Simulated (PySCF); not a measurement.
# C5H6O2: a tour of settings, part 2 of 2

PySCF 2.14.0. Atoms count from 0.

## Step 5: Ultraviolet spectrum: HF/6-31G-J in acetone

Job settings and geometry (Å):

```
{"job": {"kind": "uv", "xc": "HF", "basis": "6-31G-J", "solvent": "acetone", "nstates": 6, "ntriplets": 5, "tda": true}, "charge": 0, "multiplicity": 1}
C      2.245884     0.342934     0.713160
C      0.965293     0.489106     0.392199
C      0.310346    -0.424255    -0.559544
O      0.821826    -1.413782    -1.019955
C     -1.126683    -0.024765    -0.915461
C     -1.978290    -0.320731     0.288063
O     -2.173150     0.443826     1.189574
H      2.830386    -0.447058     0.268309
H      2.743997     0.994346     1.410394
H      0.351966     1.268706     0.819990
H     -1.455064    -0.608030    -1.774081
H     -1.146927     1.044434    -1.128557
H     -2.393972    -1.344246     0.298183
```

With the program's defaults for keys left out, this is: TDA HF/6-31G-J, vertical, IEF-PCM acetone (non-equilibrium linear response), core orbitals frozen in the response.

Standard output:

```text
final grid: 110688 points
cycle   1  E = -342.1816383993  dE =  1.786e+00  |g| = 9.740e-01  |ddm| = 3.512e+00
cycle   2  E = -342.3005334152  dE = -1.189e-01  |g| = 8.333e-01  |ddm| = 1.670e+00
cycle   3  E = -342.4252177759  dE = -1.247e-01  |g| = 7.272e-02  |ddm| = 8.043e-01
cycle   4  E = -342.4284621471  dE = -3.244e-03  |g| = 2.603e-02  |ddm| = 1.817e-01
cycle   5  E = -342.4288872206  dE = -4.251e-04  |g| = 1.183e-02  |ddm| = 6.850e-02
cycle   6  E = -342.4289919839  dE = -1.048e-04  |g| = 5.374e-03  |ddm| = 3.937e-02
cycle   7  E = -342.4290070319  dE = -1.505e-05  |g| = 2.109e-03  |ddm| = 1.276e-02
cycle   8  E = -342.4290096482  dE = -2.616e-06  |g| = 6.192e-04  |ddm| = 4.707e-03
cycle   9  E = -342.4290098758  dE = -2.276e-07  |g| = 1.961e-04  |ddm| = 1.220e-03
cycle  10  E = -342.4290099150  dE = -3.922e-08  |g| = 9.371e-05  |ddm| = 5.065e-04
cycle  11  E = -342.4290099239  dE = -8.938e-09  |g| = 3.146e-05  |ddm| = 2.906e-04
cycle  12  E = -342.4290099252  dE = -1.272e-09  |g| = 1.479e-05  |ddm| = 1.061e-04
cycle  13  E = -342.4290099255  dE = -2.809e-10  |g| = 5.120e-06  |ddm| = 5.865e-05
converged SCF energy = -342.4290099255

Static polarisability (au): isotropic 63.873, principal 36.893 73.329 81.399

Singlet excitations
state   eV       nm        f      main configurations
  1   4.7028    263.6   0.00232   H-1->L 0.53, H-2->L+1 0.25, H-1->L+1 0.09
  2   4.9025    252.9   0.00054   H-2->L 0.38, H-1->L+1 0.20, H-2->L+1 0.14
  3   6.7194    184.5   0.50607   H->L 0.90
  4   8.5582    144.9   0.00290   H-3->L 0.47, H-5->L 0.13, H-4->L 0.10
  5   9.1786    135.1   0.03448   H-7->L 0.20, H-1->L+1 0.17, H-1->L 0.12
  6   9.4740    130.9   0.06388   H-1->L+1 0.23, H-2->L 0.19, H-4->L 0.12

Triplet excitations (Tamm-Dancoff, eV): 3.0780 4.0301 4.2599 5.2257 5.5039
```

Run time: 5 s. Hardware: 1 thread of Arm Neoverse V1, shared host; peak memory 0.5 GiB.

In short: HOMO -10.67 eV, LUMO 2.01 eV; lowest singlet 4.70 eV.

## Step 6: Ultraviolet spectrum: PBE0/def2-SVPD

The job, as its differences from that of step 5:

```diff
@@ -1,2 +1,2 @@
-{"job": {"kind": "uv", "xc": "HF", "basis": "6-31G-J", "solvent": "acetone", "nstates": 6, "ntriplets": 5, "tda": true}, "charge": 0, "multiplicity": 1}
+{"job": {"kind": "uv", "xc": "PBE0", "basis": "def2-SVPD", "nstates": 25, "ntriplets": 2, "tda": false}, "charge": 0, "multiplicity": 1}
 C      2.245884     0.342934     0.713160
```

Method: TDDFT PBE0/def2-SVPD, vertical, gas phase, core orbitals frozen in the response.

Standard output:

```text
coarse grid: 11328 points
cycle   1  E = -343.6459911854  dE =  1.089e+00  |g| = 1.008e+00  |ddm| = 5.166e+00
cycle   2  E = -342.8683970714  dE =  7.776e-01  |g| = 2.225e+00  |ddm| = 3.911e+00
cycle   3  E = -343.8518004431  dE = -9.834e-01  |g| = 1.392e-01  |ddm| = 2.929e+00
cycle   4  E = -343.8557060753  dE = -3.906e-03  |g| = 7.176e-02  |ddm| = 3.051e-01
cycle   5  E = -343.8567886026  dE = -1.083e-03  |g| = 2.788e-02  |ddm| = 1.181e-01
cycle   6  E = -343.8569424946  dE = -1.539e-04  |g| = 6.651e-03  |ddm| = 3.510e-02
cycle   7  E = -343.8569501195  dE = -7.625e-06  |g| = 2.354e-03  |ddm| = 1.002e-02
final grid: 110688 points
cycle   8  E = -343.9194955349  dE =  4.804e-06  |g| = 1.610e-02  |ddm| = 1.167e-01
cycle   9  E = -343.9193235507  dE =  1.720e-04  |g| = 3.381e-02  |ddm| = 4.840e-02
cycle  10  E = -343.9195465750  dE = -2.230e-04  |g| = 1.384e-03  |ddm| = 3.368e-02
cycle  11  E = -343.9195470256  dE = -4.506e-07  |g| = 1.925e-04  |ddm| = 2.167e-03
cycle  12  E = -343.9195470274  dE = -1.812e-09  |g| = 1.779e-04  |ddm| = 4.480e-04
cycle  13  E = -343.9195470336  dE = -6.239e-09  |g| = 2.617e-05  |ddm| = 2.325e-04
cycle  14  E = -343.9195470338  dE = -1.348e-10  |g| = 1.109e-05  |ddm| = 5.731e-05
converged SCF energy = -343.9195470338

Static polarisability (au): isotropic 66.614, principal 48.954 68.441 82.448

Singlet excitations
state   eV       nm        f      main configurations
  1   3.6094    343.5   0.00587   H->L 0.84, H-1->L 0.12
  2   4.0940    302.8   0.00397   H-1->L 0.57, H->L+1 0.20, H-1->L+1 0.17
  3   5.0427    245.9   0.00195   H->L+1 0.54, H-1->L 0.29, H-1->L+1 0.10
  4   5.6160    220.8   0.19021   H-2->L 0.80, H-1->L+1 0.10
  5   5.7788    214.6   0.04264   H-1->L+1 0.59, H->L+1 0.22, H-2->L 0.12
  6   6.6067    187.7   0.11165   H-2->L+1 0.92
  7   7.0073    176.9   0.00384   H-3->L 0.82
  8   7.2483    171.1   0.00121   H->L+2 0.38, H->L+3 0.28
  9   7.4604    166.2   0.00550   H->L+2 0.50, H-4->L 0.14, H->L+4 0.10
 10   7.5713    163.8   0.02783   H-4->L 0.51, H-6->L 0.17
 11   7.7322    160.3   0.03057   H-1->L+2 0.43, H->L+3 0.25, H->L+4 0.18
 12   7.8781    157.4   0.01054   H->L+4 0.49, H-5->L 0.20, H-1->L+2 0.17
 13   7.9317    156.3   0.01000   H-5->L 0.44, H-1->L+2 0.20, H-6->L 0.09
 14   8.0819    153.4   0.02096   H->L+5 0.36, H-1->L+4 0.17, H->L+3 0.15
 15   8.1405    152.3   0.01012   H-6->L 0.40, H-1->L+3 0.16
 16   8.1895    151.4   0.03684   H-2->L+2 0.64, H-2->L+3 0.32
 17   8.2862    149.6   0.01604   H-1->L+3 0.30, H->L+6 0.28, H->L+5 0.21
 18   8.3291    148.9   0.03689   H-1->L+4 0.67, H-1->L+3 0.13, H->L+5 0.09
 19   8.3803    147.9   0.02419   H->L+6 0.56, H-1->L+3 0.10, H->L+5 0.10
 20   8.4824    146.2   0.01692   H-7->L 0.30, H-3->L+1 0.25, H-6->L+1 0.13
 21   8.6539    143.3   0.01179   H-7->L 0.20, H-1->L+5 0.16, H-3->L+1 0.13
 22   8.7102    142.3   0.04311   H-1->L+5 0.47, H-2->L+3 0.20, H-2->L+2 0.08
 23   8.7296    142.0   0.05694   H-7->L 0.23, H-2->L+3 0.18, H-1->L+5 0.16
 24   8.7749    141.3   0.06178   H-1->L+6 0.62, H->L+8 0.12, H->L+7 0.09
 25   8.8334    140.4   0.00332   H-3->L+1 0.31, H-4->L+1 0.16, H-2->L+4 0.15

Triplet excitations (Tamm-Dancoff, eV): 3.0875 3.4893
```

Wall time 46 s (1 thread of Arm Neoverse V1, shared host); peak memory 0.82 GiB.

Key values: HOMO -7.68 eV, LUMO -2.29 eV; lowest singlet 3.61 eV.

## Step 7: Side by side: electronic excitations

Excitations and ground-state properties, with basis size and wall time:

```
                       run  lowest singlet (eV)  brightest (eV)      f  gap (eV)  α (Å³)  μ (D)  functions  time
HF/def2-SVPD in chloroform                 4.74            6.13  0.413     12.53   11.13   1.54        194  20 s
     HF/6-31G-J in acetone                 4.70            6.72  0.506     12.68    9.47   1.61        108   5 s
            PBE0/def2-SVPD                 3.61            5.62  0.190      5.38    9.87   1.24        194  46 s
```

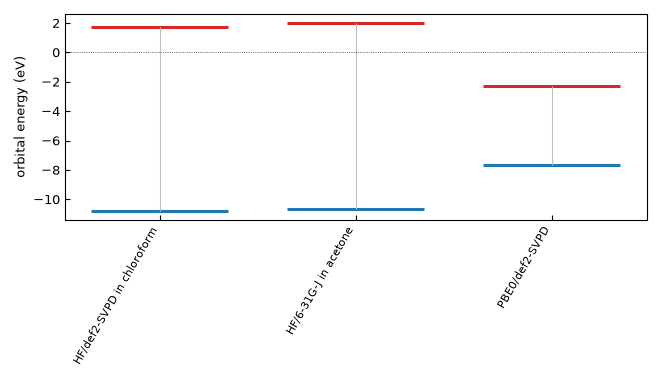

HOMO (blue) and LUMO (red) run by run.

## Step 8: What came out

What follows sums up all 2 parts.

```
                                      quantity                                            value
                 lowest singlet (HF/def2-SVPD)                      4.74 eV (261 nm), f = 0.003
      brightest single state of those computed                      state 3, 6.13 eV, f = 0.413
largest coupling of the table (PBE0/def2-SVPD)                         ¹J(C,H) C5–H12, 218.8 Hz
                   range of the lowest singlet                                  3.61 to 4.74 eV
                 property runs in this session  5, of which 1 failed and 0 gave unsound results
```

Single values in the summary come from the first sound run of each kind (HF/def2-SVPD; PBE0/def2-SVPD), which need not be the best level. The first singlet state (HOMO−1→LUMO 0.56) lies at 4.74 eV and is weak; of the 25 states computed, the strongest absorption comes from state 3 at 6.13 eV. In the run at PBE0/def2-SVPD, the largest coupling of the table is C5–H12, 218.8 Hz, of which the Fermi-contact term gives 218.8 Hz. Couplings across rotatable bonds belong to this one conformer; where others are populated, the observed values are averages. The lowest singlet runs from 3.61 eV (PBE0/def2-SVPD) to 4.74 eV (HF/def2-SVPD in chloroform), while the orbital gap spans 5.38 to 12.68 eV. Some runs use the Tamm-Dancoff approximation and others full TDDFT, which shifts states apart from functional and basis. The lowest state need not be the same one in every run. The runs solved for a few states only, so the brightest column depends on that window. Couplings from bases without tight functions are rough.
